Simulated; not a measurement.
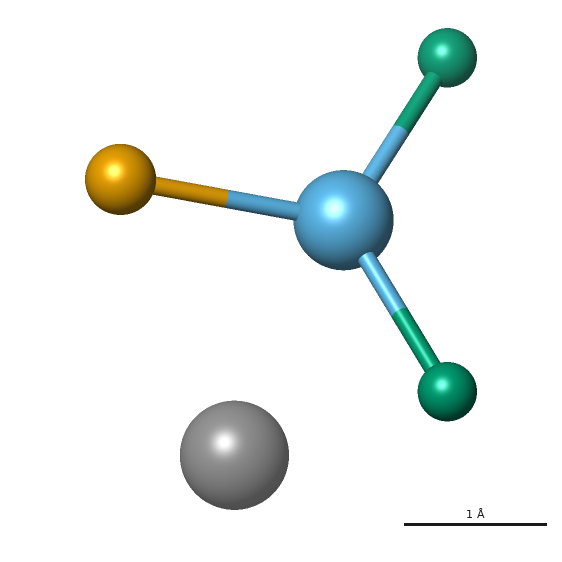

Every bond is drawn as one stick, whatever its order. Colours: fluorine orange, magnesium grey, aluminium blue, hydrogen teal.

The geometry was computed by an optimisation with PBE0-D4/def2-TZVP. No frequency run is at hand to confirm it as a minimum.

Q: Which formula does it have?

A: AlFH2Mg, 5 atoms: 1 aluminium, 1 fluorine, 2 hydrogen and 1 magnesium. Judged by distances it falls into 2 fragments: AlFH2, Mg.

Q: How many atoms are distinct by symmetry?

A: 4: 1 F, 1 Mg, 1 Al, 2 H.

Timing: the PBE0-D4/def2-TZVP run behind this (5 atoms in its input) took 25 s of wall time on 2 threads of Arm Neoverse V1. The host was shared, and the program was a development build.
